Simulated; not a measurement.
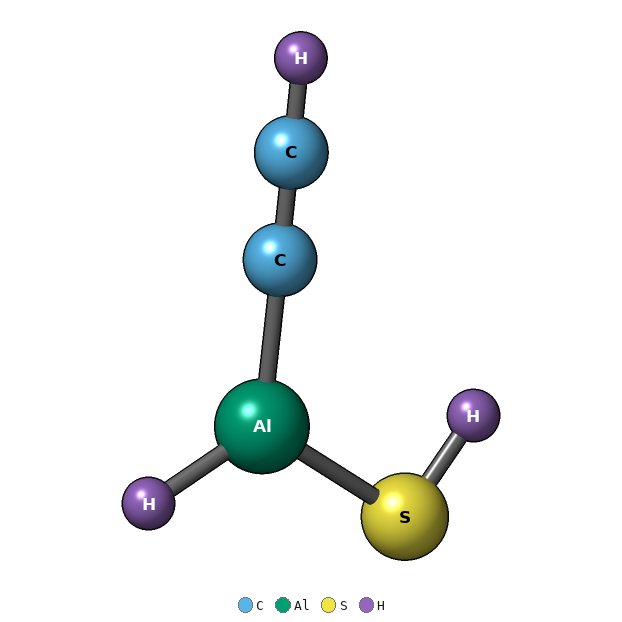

Computed geometry: PBE-D4/def2-SVP optimisation. No frequency run is at hand to confirm it as a minimum. Method: RKS PBE-D4/def2-SVP.

Computed properties:

The species is C2H3AlS.
- dipole moment: 1.72 D
- dispersion correction: −13.6 kJ/mol

The run behind this (7 atoms in its input) took 8 s of wall time on 2 threads of Arm Neoverse V1. The host was shared, so the time is rough. The program was a development build.
